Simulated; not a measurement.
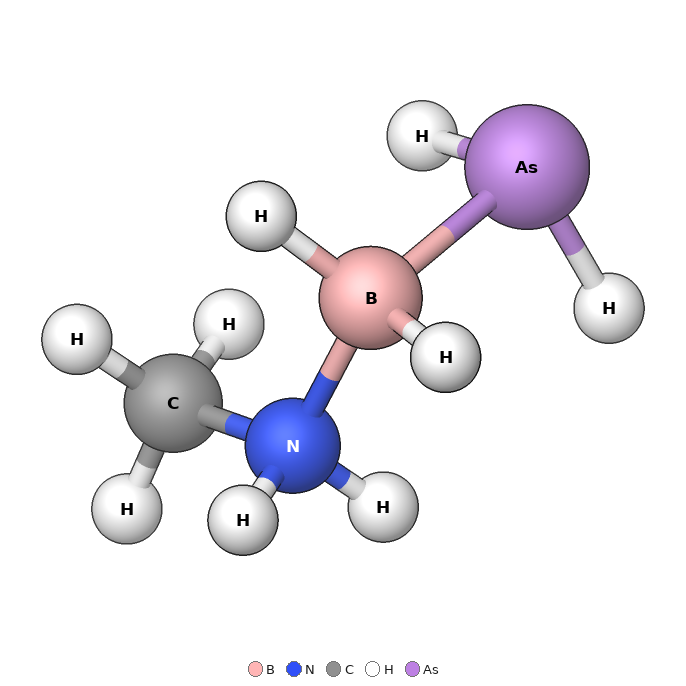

The picture shows a molecular structure as a ball-and-stick model.

The computed structure is the end point of a PBE0-D4/def2-TZVP optimisation.

Give the formula.

Answer. CH₉AsBN, 13 atoms: 1 carbon, 9 hydrogen, 1 arsenic, 1 boron and 1 nitrogen.

How many bonds of each kind are drawn?

Answer. 3 C–H, 2 As–H, 2 B–H, 2 N–H, 1 B–N, 1 C–N, 1 As–B. Sticks follow a distance rule.

Give the symmetry (Schoenflies symbol).

Answer. C1.

Cost: the PBE0-D4/def2-TZVP run behind this (13 atoms in its input) took 29 s of wall time on 8 threads of Arm Neoverse V2. The host was shared, and the program was a development build.
